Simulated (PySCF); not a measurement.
## Electronic structure of C3H6F4Si in real space

Input file:

```
{"job": {"kind": "nmr", "xc": "PBE0", "basis": "pcSseg-1"}, "charge": 0, "multiplicity": 1}
C      0.150113     1.251595    -0.896749
C     -0.183160     0.294705     0.235413
F     -0.963322     0.970765     1.173221
Si    -1.171716    -1.284345    -0.291802
C      1.088026    -0.110084     0.958778
F      0.851787    -0.915654     2.003599
F      1.810676     0.916965     1.422355
F      1.896115    -0.799235     0.129945
H      0.777074     0.748888    -1.628150
H     -0.769815     1.574656    -1.376868
H      0.673913     2.128931    -0.517888
H     -1.470267    -2.027679     0.924323
H     -0.322137    -2.010468    -1.231154
H     -2.367966    -0.739513    -0.927189
```

Launched as:

```sh
OMP_NUM_THREADS=1 python probes_run.py task.json out
```

Geometry: GFN2-xTB.

The calculation used PBE0/pcSseg-1, SCF density, gas phase, non-relativistic (PySCF 2.14.0).

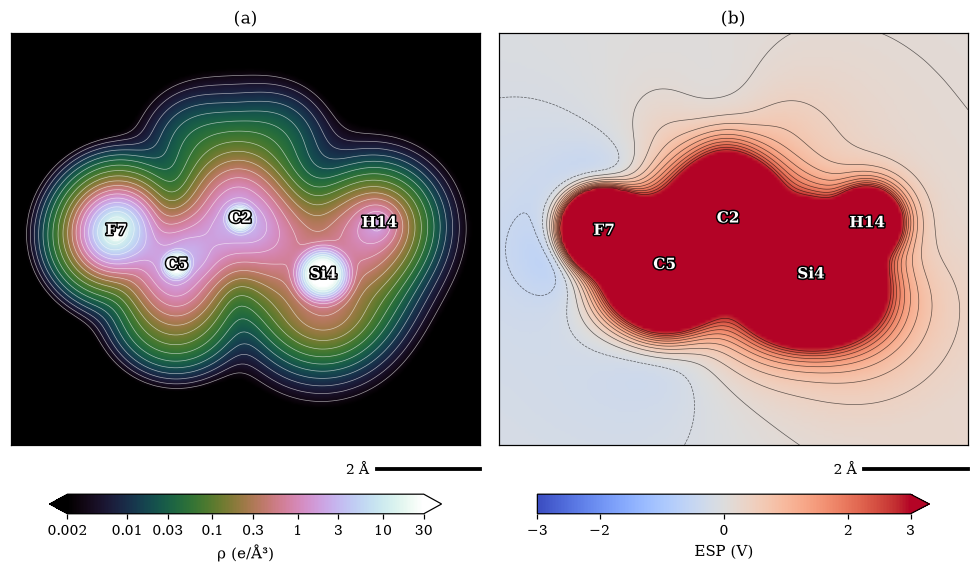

Figure 1. (a) electron density; (b) electrostatic potential on the plane of atoms C2, C5 and F7.

> What does the map show?

The section cuts through C, Si, F and H sites.
C–F (1.34 Å): ρ is about 2.4 e/Å³ halfway.
C–C (1.52 Å): ρ at the midpoint is about 1.8 e/Å³.
C–Si (1.94 Å): ρ is about 0.9 e/Å³ halfway.
Si–H (1.46 Å): ρ at the midpoint is about 0.82 e/Å³.
In this plane, outside the dense part of the molecule, the potential is most negative (−0.6 V) near F7.

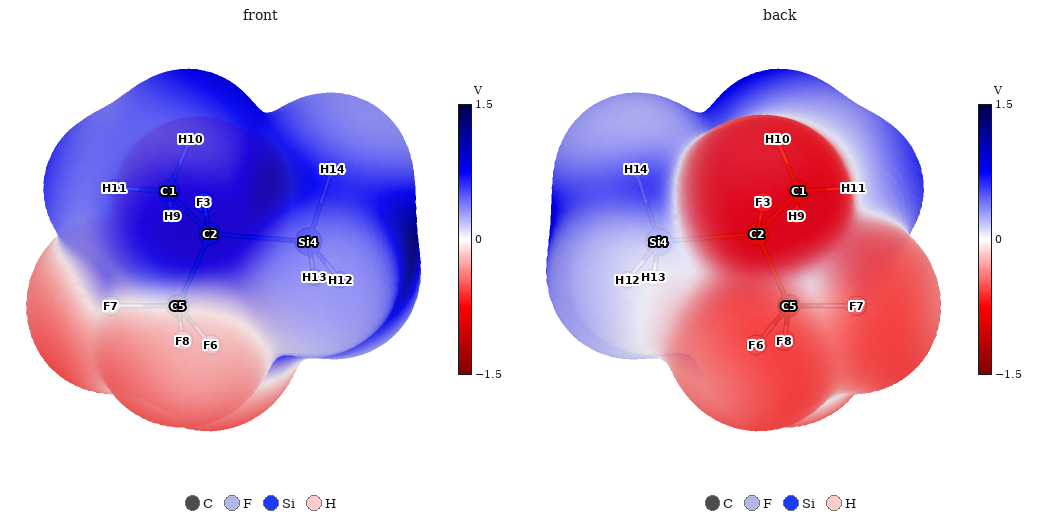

Figure 2. The molecular electrostatic potential painted on the density surface at 0.001 e/bohr³, seen from the front and from behind; the colour scale runs from red (negative) to blue (positive).

> Which sites attract a positive test charge, and which a negative one?

A positive charge is drawn to the negative regions and a negative charge to the positive ones. The most negative region (about −0.8 V, or −18 kcal/mol for a unit charge) lies over F3, the most positive (about +1.3 V, or +30 kcal/mol for a unit charge) over Si4.

Time and hardware: the PBE0/pcSseg-1 NMR shielding run behind this (14 atoms in its input) took 53 s of wall time on one thread of Arm Neoverse N1, with a peak memory of 0.72 GiB. The host was shared with other jobs.
